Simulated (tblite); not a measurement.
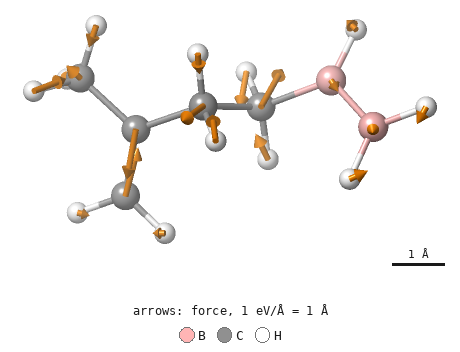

Starting geometry of C₅H₁₂B₂ with the computed forces as orange arrows. The picture is a ball-and-stick view, seen at a tilt.

Computed with GFN2-xTB geometry optimisation, gas phase (tblite). 

Question: Is this structure relaxed? If not, where do the atoms go?

Answer: It isn't relaxed: the largest force vector, on a C atom, is 1.35 eV/Å. The final displacements have little in common with the starting forces (cosine between the two patterns 0.20). The energy falls by 15.8 kcal/mol in 146 geometry steps. An H atom moves most after the best rigid fit: 1.48 Å. By element the largest moves are H 1.48 Å, B 0.35 Å, C 0.31 Å. Near-neighbour distances that change, for instance: B–B 1.678 → 1.622 Å, C–H 1.126 → 1.091 Å, C–C 1.343 → 1.323 Å, C–H 1.104 → 1.087 Å. Among the angles between lasting bonds that change: C–B–H 120.6° → 113.6°, H–B–H 120.3° → 114.3°, B–C–C 112.3° → 116.7°. Groups turn about B–B by about 90°, C–C by about 60°, B–C by about 55°.

Run time: the GFN2-xTB geometry optimisation behind this (19 atoms in its input) took 1.3 s (wall time) on one thread of Arm Neoverse N1, with a peak memory of 0.18 GiB. The host was shared, so the time is rough.
